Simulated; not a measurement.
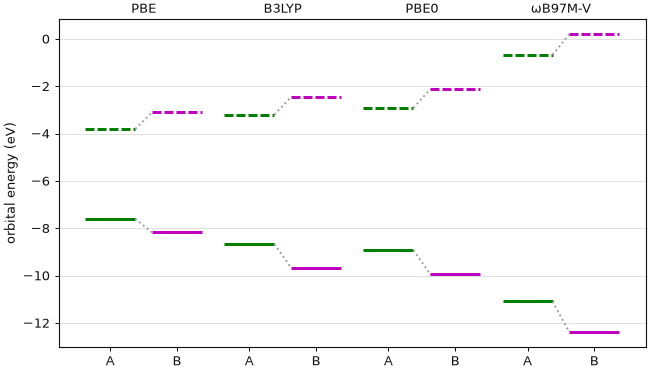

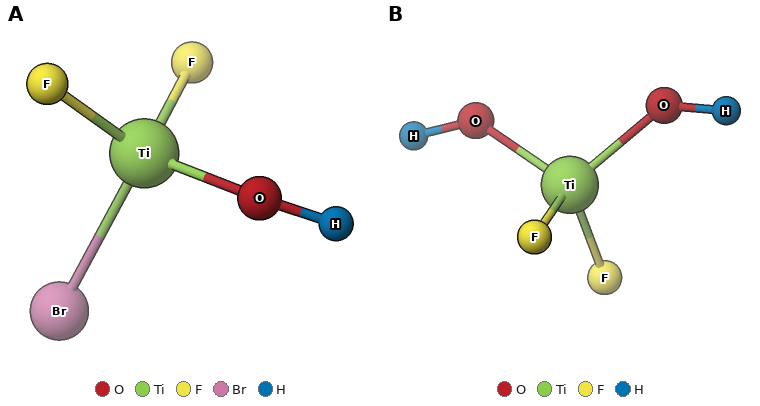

One change: A, TiHOBrF₂ (SMILES [OH][Ti]([F])([F])[Br]), becomes B, TiH₂O₂F₂ (SMILES [OH][Ti]([OH])([F])[F]). Br on Ti is replaced by OH. HOMO (solid) and LUMO (dashed) computed in def2-TZVPP at PBE0-D4/def2-TZVP geometries, both minima by their frequencies, gas phase. Empty levels above zero depend strongly on the basis.

Q: What does the change do to HOMO and LUMO?

A: PBE: the HOMO falls by 0.58 eV, the LUMO rises by 0.70 eV, and the separation goes from 3.80 to 5.07 eV. B3LYP: the HOMO falls by 1.00 eV, the LUMO rises by 0.74 eV, and the separation goes from 5.47 to 7.20 eV. PBE0: the HOMO falls by 1.01 eV, the LUMO rises by 0.79 eV, and the separation goes from 6.01 to 7.81 eV. ωB97M-V: the HOMO falls by 1.29 eV, the LUMO rises by 0.88 eV, and the separation goes from 10.42 to 12.59 eV.

Q: Do the functionals agree on the effect?

A: They agree on the direction for both levels; the HOMO shift lies between −1.29 and −0.58 eV and the LUMO shift between 0.70 and 0.88 eV, while the separations themselves differ by up to 7.5 eV between functionals.
